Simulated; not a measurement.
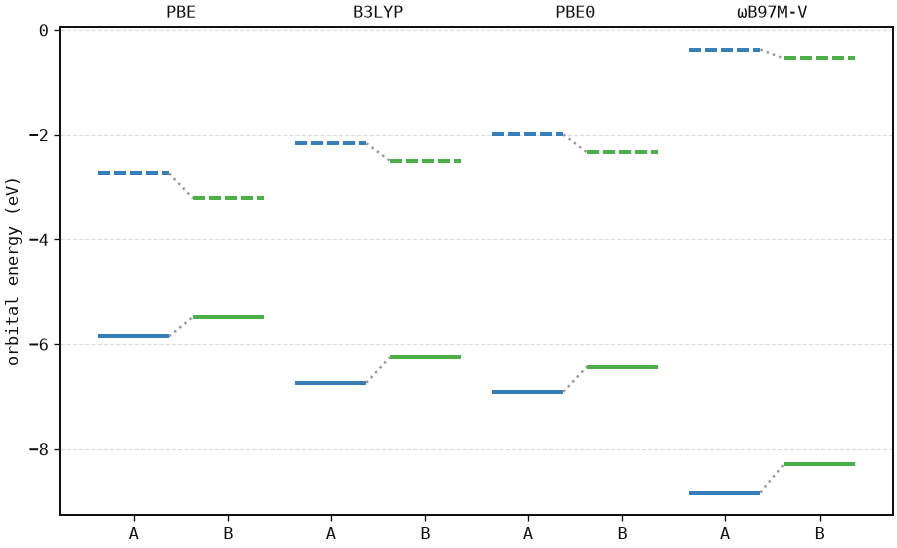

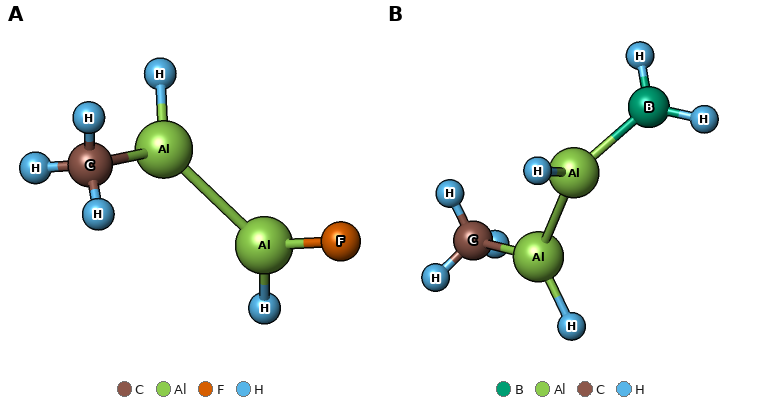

One change: A, CH₅Al₂F (SMILES [CH3][AlH][AlH][F]), becomes B, CH₇Al₂B (SMILES [BH2][AlH][AlH][CH3]). F on Al is replaced by BH₂. HOMO (solid) and LUMO (dashed) computed in def2-TZVPP at PBE0-D4/def2-TZVP geometries, both minima by their frequencies, gas phase.

Question: What does the change do to HOMO and LUMO?

Answer: PBE: the HOMO rises by 0.37 eV, the LUMO falls by 0.47 eV, and the separation goes from 3.11 to 2.27 eV. B3LYP: the HOMO rises by 0.49 eV, the LUMO falls by 0.33 eV, and the separation goes from 4.57 to 3.75 eV. PBE0: the HOMO rises by 0.49 eV, the LUMO falls by 0.34 eV, and the separation goes from 4.92 to 4.09 eV. ωB97M-V: the HOMO rises by 0.54 eV, the LUMO falls by 0.17 eV, and the separation goes from 8.46 to 7.75 eV.

Question: Do the functionals agree on the effect?

Answer: They agree on the direction for both levels; the HOMO shift lies between 0.37 and 0.54 eV and the LUMO shift between −0.47 and −0.17 eV, while the separations themselves differ by up to 5.5 eV between functionals.

Caveats: one conformer of each flexible molecule.
